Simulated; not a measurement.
# Electronic density of states of amorphous Ta₂O₅ at 6.98 g/cm³ by PBEsol, PBE, r²SCAN and HSE06

Amorphous Ta₂O₅ at 6.98 g/cm³. The cell has 77 atoms. It was melted and quenched with a machine-learned potential, then relaxed with PBE. The same atoms were then run with PBEsol, PBE, r²SCAN and HSE06, each at the Γ point alone. Each curve has its zero at its own highest filled level.

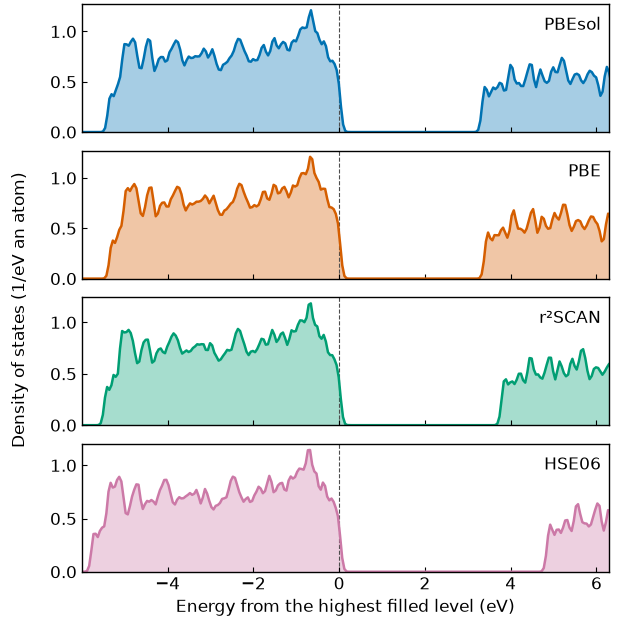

| functional | gap (eV) |
| --- | --- |
| PBEsol | 3.37 |
| PBE | 3.43 |
| r²SCAN | 3.83 |
| HSE06 | 4.89 |

From PBEsol to HSE06 the gap grows by 1.52 eV, from 3.37 to 4.89 eV. Spin–orbit coupling is left out.

Values given without a source come from calculations.

Measured cost of the runs behind these results (SCF and DOS, Ta2O5, 77 atoms, k-mesh 1×1×1), all on 4 threads of AMD EPYC 9B14 (Zen 4), shared host:

| level | cutoff | wall time |
| --- | --- | --- |
| PBE | 420 eV | 12 s |
| HSE06 | 420 eV | 2.8 min |
| r2SCAN | 500 eV | 27 s |
| PBEsol | 420 eV | 11 s |
